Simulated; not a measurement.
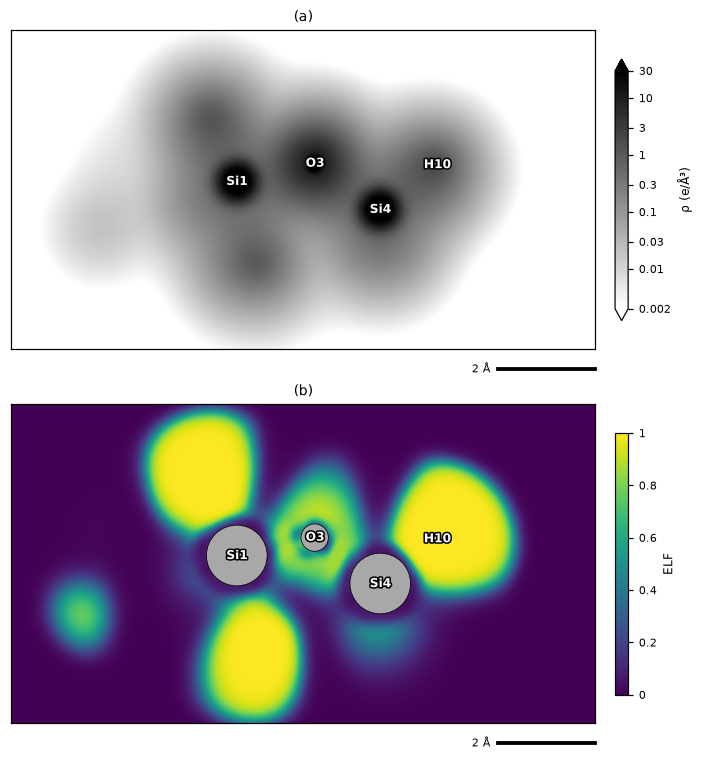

CH9O2Si2···H. (a) electron density; (b) ELF on the plane of atoms Si1, O3 and Si4. Grey discs cover the atomic cores in the ELF map.

A transition-state structure; geometry: PBE0-D4/def2-TZVP.

Computed with RKS PBE0-D4/def2-TZVPP.

```xyz
15

Si   -0.5975    0.4048    0.3258
H     0.8306    0.7296   -0.6855
O    -1.4503    0.0210   -1.0252
Si   -1.0974    0.1555   -2.6268
H    -0.5446    1.8291    0.7488
H    -1.4747   -0.2344    1.3569
H     1.3097    0.0535    0.1457
O     0.8412   -0.5669    0.9275
C     1.2365   -0.7073    2.2919
H    -2.3146   -0.2514   -3.3708
H    -0.7445    1.5523   -2.9918
H     0.0279   -0.7418   -2.9962
H     1.7415    0.1964    2.6379
H     1.9006   -1.5663    2.3780
H     0.3357   -0.8739    2.8837
```

Q: What does the map show?

A:
- The section cuts through Si, O and H sites.
- Si–O (1.64 Å): ρ is about 1.2 e/Å³ halfway; the ELF peaks at about 0.85 between the atoms (a polar covalent bond).
- Si–H (1.48 Å): ρ is about 0.83 e/Å³ halfway; the ELF climbs to about 1 towards the hydrogen, as it does in any bond to H.
- The ELF also peaks beside O3, away from the bonds: lone-pair regions.

The PBE0-D4/def2-TZVPP run behind this (15 atoms in its input) took 2.2 s of wall time on 8 threads of Arm Neoverse V2. Command: `dft run in.yaml --threads 8 --pin off --events-out ev --progress --plain --max-ram 19148MiB`. The host was shared with other jobs. The program was a development build.
